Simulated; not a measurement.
# AlPH$_{5}$O$_{2}$F: geometry relaxation (part 2 of 2)

The same run, continued: AlPH$_{5}$O$_{2}$F; RHF/6-31G*. The input holds or restrains some coordinates. It belongs to a series of runs on one base structure; here: pulled along the bonds that form and break, towards end A.

Geometry of the input (Å):
```
Al 0.0000  0.0000  0.0000
F  0.0000  0.0000  2.0400
O  1.5415  0.0000  -0.8900
H  1.8414  -0.9519  -1.0449
O  -1.5415  0.0000  -0.8900
H  -2.0512  -0.8467  -0.6815
P  0.1156  2.4456  0.8135
H  0.6761  2.4854  2.1176
H  0.9270  3.2022  -0.0729
H  0.0566  1.1978  1.9406
```

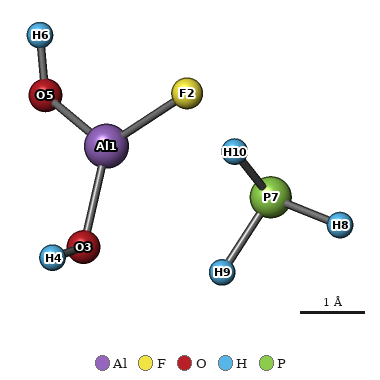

Fig. 1: The geometry at step 7 of the log (ball-and-stick view, seen at a tilt; atoms are numbered from 1 in the order of the input).

Log, continued
```
relax step  14: F+E_penalty+E_count = -22717.60490672 eV  Δ(F+E_penalty+E_count) = -9.487e-3 eV  max|allowed force component| = 7.927e-1 eV/Å  E_restraint = 0.01137722 eV  max|allowed force component, restraints' pulls added| = 7.234e-2 eV/Å  Δτ_max = 0.1500 Å  (30 SCF iters, accepted)
  distance Al 0 - P 6 = 3.4852 Å
  distance H 9 - F 1 = 2.1318 Å
  distance Al 0 - F 1 = 1.6667 Å
  distance H 9 - P 6 = 1.4129 Å
920 factors; integrals over basis functions are off by at most 8.2e-4 eV
mean field -22717.60490672 eV, -834.8565817761 hartree, gradient 2.5e-5 eV, S^2 0.000000; 1 other end points of the search recorded, 0 dependent functions left out
the calculation of the forces begins
reference -22717.60490672 eV, -834.8565817761 hartree; 29, 29 occupied and 64, 64 virtual orbitals, 920 factors
Total energy: -22717.60490672 eV, -834.8565817761 hartree
Atom 0 at     0.067478    -0.363086    -0.124638 Å, force    -0.035496    -0.234713     0.679196 eV/Å
Atom 1 at     0.046768    -0.678839     1.511791 Å, force     0.037171    -0.222375    -0.792716 eV/Å
Atom 2 at     1.511195    -0.434220    -0.977082 Å, force    -0.006979    -0.016654     0.007767 eV/Å
Atom 3 at     2.353942    -0.647160    -0.609426 Å, force     0.004225     0.008116     0.001723 eV/Å
Atom 4 at    -1.378801    -0.035505    -0.913091 Å, force     0.011193    -0.011522     0.025448 eV/Å
Atom 5 at    -2.236050    -0.046912    -0.517290 Å, force     0.028151     0.001285    -0.012950 eV/Å
Atom 6 at    -0.100749     2.780371     1.371106 Å, force     0.057239    -0.050733     0.123136 eV/Å
Atom 7 at     1.222489     2.990259     1.792173 Å, force    -0.058577    -0.009880    -0.026975 eV/Å
Atom 8 at     0.229643     2.540070     0.023692 Å, force    -0.027643    -0.016562     0.059758 eV/Å
Atom 9 at    -0.150415     1.427422     1.775164 Å, force    -0.009284     0.553038    -0.064389 eV/Å
Dipole moment:     0.136042    -0.135472     0.200330 e Å
```

Trajectory as extended XYZ (Å, eV, eV/Å), 14 frames, from step=1 to step=14
```
10
Properties=species:S:1:pos:R:3:forces:R:3 step=1 energy=-22712.51296
Al    0.0000    0.0000    0.0000    0.4246   3.6750  -0.4707
F     0.0000    0.0000    2.0400   -0.2444   1.4985  -1.4072
O     1.5415    0.0000   -0.8900   -0.8952  -4.0888   1.0430
H     1.8414   -0.9519   -1.0449   -0.4237   2.7304   0.0386
O    -1.5415    0.0000   -0.8900    0.3476  -3.6718   2.2616
H    -2.0512   -0.8467   -0.6815    0.9587   2.4851  -0.8975
P     0.1156    2.4456    0.8135   -2.1532   1.9150  -1.4375
H     0.6761    2.4854    2.1176    0.5850   0.4436  -0.1029
H     0.9270    3.2022   -0.0729    0.6559  -0.8667   0.9307
H     0.0566    1.1978    1.9406    0.7448  -4.1202   0.0419
10
Properties=species:S:1:pos:R:3:forces:R:3 step=2 energy=-22712.59164
Al   -0.0024   -0.1550    0.0132   -0.0024   3.1796   1.3643
F    -0.0102   -0.1288    1.9519   -0.0630  -1.0629  -2.8602
O     1.5260   -0.0336   -0.8736   -1.3254  -2.5268   1.1915
H     1.8457   -0.9395   -1.0503    0.0462   1.4321  -0.0944
O    -1.5304   -0.0298   -0.8675    1.0345  -2.4994   1.6995
H    -2.0536   -0.8351   -0.6897    0.1838   1.3449  -0.5292
P     0.0811    2.6188    0.8956   -3.2462   0.9463   0.4616
H     0.6929    2.4956    2.1344    1.1955   1.5641   0.8864
H     0.9413    3.1980   -0.0635    1.2780  -1.4249   0.6576
H     0.0752    1.3418    1.8817    0.8990  -0.9531  -2.7770
10
Properties=species:S:1:pos:R:3:forces:R:3 step=3 energy=-22713.72714
Al   -0.0061   -0.2590    0.0451   -0.0278   2.4614   1.4029
F    -0.0191   -0.2979    1.8556    0.0547  -1.2495  -3.2299
O     1.5051   -0.0549   -0.8557   -1.5618  -1.5878   1.3082
H     1.8481   -0.9287   -1.0513    0.3451   0.6302  -0.2155
O    -1.5121   -0.0535   -0.8489    1.4477  -1.6263   1.3753
H    -2.0559   -0.8253   -0.6932   -0.3643   0.5698  -0.3046
P     0.0381    2.7456    0.9690   -2.4451   1.1103   0.7143
H     0.7123    2.5270    2.1522    1.6799   2.2782   1.2011
H     0.9589    3.1697   -0.0537    0.6776  -1.7799   0.9539
H     0.0962    1.5096    1.8134    0.1941  -0.8065  -3.2056
10
Properties=species:S:1:pos:R:3:forces:R:3 step=4 energy=-22715.40360
Al   -0.0073   -0.3387    0.0656    0.0956   2.0449  -0.4087
F    -0.0230   -0.4514    1.7358    0.0424  -0.8787  -1.1008
O     1.4768   -0.0848   -0.8257   -1.2214  -1.1217   1.0627
H     1.8598   -0.9234   -1.0570    0.4352   0.2885  -0.2491
O    -1.4814   -0.0899   -0.8274    1.1349  -1.1675   0.9837
H    -2.0731   -0.8196   -0.6930   -0.5166   0.2933  -0.1862
P    -0.0173    2.8999    1.0672   -0.0653   0.1915   0.6061
H     0.7789    2.6465    2.1907    1.3174   2.4021   0.5239
H     0.9679    3.0891   -0.0134   -0.4595  -1.2175   1.3860
H     0.0843    1.6045    1.6894   -0.7627  -0.8350  -2.6178
10
Properties=species:S:1:pos:R:3:forces:R:3 step=5 energy=-22716.65813
Al   -0.0056   -0.3166    0.0545    0.1121   1.1101   0.0517
F    -0.0223   -0.5414    1.7080   -0.0026  -0.5525  -0.9965
O     1.4709   -0.1125   -0.8066   -0.7387  -0.6656   0.6686
H     1.8730   -0.9302   -1.0657    0.3655   0.1708  -0.1951
O    -1.4684   -0.1244   -0.8239    0.6711  -0.7636   0.6148
H    -2.0953   -0.8210   -0.6861   -0.4039   0.2436  -0.0975
P    -0.0242    2.9690    1.1445    0.9495  -1.1405   0.6056
H     0.8688    2.8153    2.2289    0.4512   1.5589  -0.1485
H     0.9524    3.0256    0.0539   -0.6710  -0.5062   1.1549
H     0.0162    1.5686    1.5249   -0.7330   0.5450  -1.6580
10
Properties=species:S:1:pos:R:3:forces:R:3 step=6 energy=-22717.24185
Al   -0.0022   -0.3026    0.0357    0.0763   0.3639   0.5130
F    -0.0271   -0.5981    1.6776   -0.0279  -0.3568  -0.9513
O     1.4726   -0.1380   -0.7918   -0.2686  -0.3938   0.3047
H     1.8995   -0.9338   -1.0749    0.2576   0.1628  -0.1296
O    -1.4559   -0.1677   -0.8318    0.1592  -0.5888   0.3158
H    -2.1301   -0.8129   -0.6609   -0.1728   0.3241  -0.0599
P    -0.0075    2.9794    1.2152    0.8349  -1.1379   0.2258
H     0.9642    2.9879    2.2540   -0.2273   0.3525  -0.4226
H     0.9357    2.9864    0.1292   -0.4960  -0.1205   0.6436
H    -0.0839    1.5317    1.3802   -0.1354   1.3945  -0.4396
10
Properties=species:S:1:pos:R:3:forces:R:3 step=7 energy=-22717.38863
Al    0.0289   -0.3050   -0.0086    0.0812   0.0171   0.5531
F    -0.0267   -0.6029    1.6286    0.0200  -0.3179  -0.7974
O     1.5104   -0.1819   -0.8157   -0.1827  -0.2485   0.1745
H     1.9892   -0.9588   -1.0643    0.1634   0.1482  -0.0682
O    -1.4270   -0.1925   -0.8592   -0.0902  -0.4319   0.2250
H    -2.1866   -0.6649   -0.5389    0.0376   0.3212  -0.1136
P    -0.0353    2.9473    1.2346    0.3620  -0.5261   0.1323
H     0.9558    3.0233    2.2356   -0.1380   0.0970  -0.1755
H     0.8793    2.9447    0.1552   -0.2012  -0.0290   0.1886
H    -0.1224    1.5232    1.3651   -0.0521   0.9698  -0.1186
10
Properties=species:S:1:pos:R:3:forces:R:3 step=8 energy=-22717.46629
Al    0.0297   -0.3329   -0.0491    0.0194  -0.1406   0.6833
F    -0.0432   -0.6343    1.5861    0.0662  -0.3042  -0.7283
O     1.5083   -0.1827   -0.8378   -0.0326  -0.2402  -0.0052
H     2.1252   -0.8876   -0.9671    0.0486   0.1736   0.0126
O    -1.4321   -0.2332   -0.8786   -0.1708  -0.1748   0.1262
H    -2.2426   -0.4909   -0.4577    0.1085   0.1662  -0.1386
P    -0.0435    2.9002    1.2450    0.0868  -0.1709   0.0974
H     0.9979    3.0199    2.1797   -0.0471   0.0135  -0.0656
H     0.7981    2.8817    0.1194   -0.0588  -0.0146   0.0284
H    -0.1323    1.4922    1.3926   -0.0200   0.6920  -0.0104
10
Properties=species:S:1:pos:R:3:forces:R:3 step=9 energy=-22717.51854
Al    0.0240   -0.3496   -0.0852   -0.0195  -0.2754   0.7223
F    -0.0319   -0.6707    1.5472    0.0772  -0.2656  -0.7067
O     1.4892   -0.2193   -0.8904    0.1284  -0.2575  -0.0856
H     2.2316   -0.8028   -0.8205   -0.0998   0.2256   0.0420
O    -1.4470   -0.2279   -0.8908   -0.1453  -0.0064   0.0931
H    -2.2689   -0.3534   -0.4351    0.1061   0.0698  -0.1332
P    -0.0545    2.8587    1.2682    0.0221  -0.0476   0.0855
H     1.0593    3.0222    2.1055   -0.0217  -0.0071  -0.0445
H     0.6854    2.8154    0.0753   -0.0286  -0.0088   0.0074
H    -0.1217    1.4598    1.4584   -0.0189   0.5730   0.0196
10
Properties=species:S:1:pos:R:3:forces:R:3 step=10 energy=-22717.56227
Al    0.0385   -0.3819   -0.1063   -0.0693  -0.1600   0.7276
F     0.0086   -0.7123    1.5254    0.0674  -0.2748  -0.7411
O     1.4949   -0.2691   -0.9303    0.1148  -0.2643  -0.0337
H     2.2856   -0.7326   -0.6952   -0.0445   0.1687  -0.0127
O    -1.4320   -0.1732   -0.8924    0.1140   0.0427  -0.0270
H    -2.2562   -0.1629   -0.4345   -0.1311  -0.0083   0.0041
P    -0.0877    2.8061    1.2925    0.0834  -0.0501   0.0623
H     1.1089    3.0269    1.9948   -0.0633  -0.0159  -0.0607
H     0.5201    2.7139    0.0267   -0.0456   0.0040   0.0639
H    -0.1153    1.4175    1.5516   -0.0258   0.5582   0.0174
10
Properties=species:S:1:pos:R:3:forces:R:3 step=11 energy=-22717.40364 accepted=F
Al    0.0680   -0.3725   -0.1441   -0.0191  -0.4605   0.6411
F     0.0646   -0.7290    1.4832    0.0889  -0.1222  -0.7272
O     1.5099   -0.3982   -1.0138    2.4545  -0.9397   1.3434
H     2.3603   -0.7133   -0.5809   -2.4532   0.9550  -1.2869
O    -1.4071   -0.1353   -0.9103   -2.3995   0.5963   1.2962
H    -2.2651    0.0144   -0.4199    2.3778  -0.4793  -1.3546
P    -0.1298    2.7761    1.3433    0.5181   0.0414  -0.0389
H     1.1492    3.0534    1.9043   -0.4687  -0.1609  -0.2187
H     0.3411    2.6382    0.0094   -0.1272   0.0088   0.3515
H    -0.1255    1.3985    1.6611    0.0284   0.5610  -0.0060
10
Properties=species:S:1:pos:R:3:forces:R:3 step=12 energy=-22717.58383
Al    0.0539   -0.3803   -0.1116   -0.0145  -0.1839   0.6369
F     0.0364   -0.7084    1.5208    0.0597  -0.2558  -0.7521
O     1.5015   -0.3355   -0.9620    0.0376  -0.1942   0.0403
H     2.3102   -0.7336   -0.6762   -0.0468   0.1247  -0.0165
O    -1.4115   -0.1206   -0.8921    0.0525   0.0310   0.0296
H    -2.2456   -0.1034   -0.4502   -0.0376  -0.0055  -0.0212
P    -0.1091    2.7954    1.3123    0.0592  -0.0586   0.0932
H     1.1184    3.0403    1.9492   -0.0532  -0.0118  -0.0526
H     0.4375    2.6623    0.0227   -0.0303  -0.0021   0.0490
H    -0.1262    1.4162    1.6195   -0.0265   0.5562  -0.0066
10
Properties=species:S:1:pos:R:3:forces:R:3 step=13 energy=-22717.59542
Al    0.0642   -0.3766   -0.1181    0.0079  -0.2867   0.5739
F     0.0610   -0.7094    1.5135    0.0489  -0.2057  -0.7511
O     1.4970   -0.4253   -0.9962    0.6604  -0.2731   0.3634
H     2.3411   -0.7046   -0.6394   -0.6980   0.2658  -0.2978
O    -1.3941   -0.0650   -0.8912   -0.0309   0.0319   0.0648
H    -2.2405   -0.0516   -0.4710    0.0577  -0.0042  -0.0400
P    -0.1271    2.7837    1.3380    0.1061  -0.0904   0.0515
H     1.1341    3.0527    1.8961   -0.0789  -0.0305  -0.0233
H     0.3548    2.6176    0.0253   -0.0546   0.0154   0.0517
H    -0.1250    1.4108    1.6755   -0.0186   0.5775   0.0071
10
Properties=species:S:1:pos:R:3:forces:R:3 step=14 energy=-22717.60491
Al    0.0675   -0.3631   -0.1246   -0.0355  -0.2347   0.6792
F     0.0468   -0.6788    1.5118    0.0372  -0.2224  -0.7927
O     1.5112   -0.4342   -0.9771   -0.0070  -0.0167   0.0078
H     2.3539   -0.6472   -0.6094    0.0042   0.0081   0.0017
O    -1.3788   -0.0355   -0.9131    0.0112  -0.0115   0.0254
H    -2.2361   -0.0469   -0.5173    0.0282   0.0013  -0.0129
P    -0.1007    2.7804    1.3711    0.0572  -0.0507   0.1231
H     1.2225    2.9903    1.7922   -0.0586  -0.0099  -0.0270
H     0.2296    2.5401    0.0237   -0.0276  -0.0166   0.0598
H    -0.1504    1.4274    1.7752   -0.0093   0.5530  -0.0644
```

Summary

| quantity | value |
| --- | --- |
| outcome | converged under the restraints of the input |
| total energy | −22717.6049 eV |
| mean-field energy | −22717.6049 eV |
| largest force (length of the vector) at the end, held atoms and coordinates included | 0.824 eV/Å |
| hardware | 1 thread of Arm Neoverse V2, 24 GiB of memory available, shared host |
| wall time | 35 s |
| peak memory | 0.17 GiB |
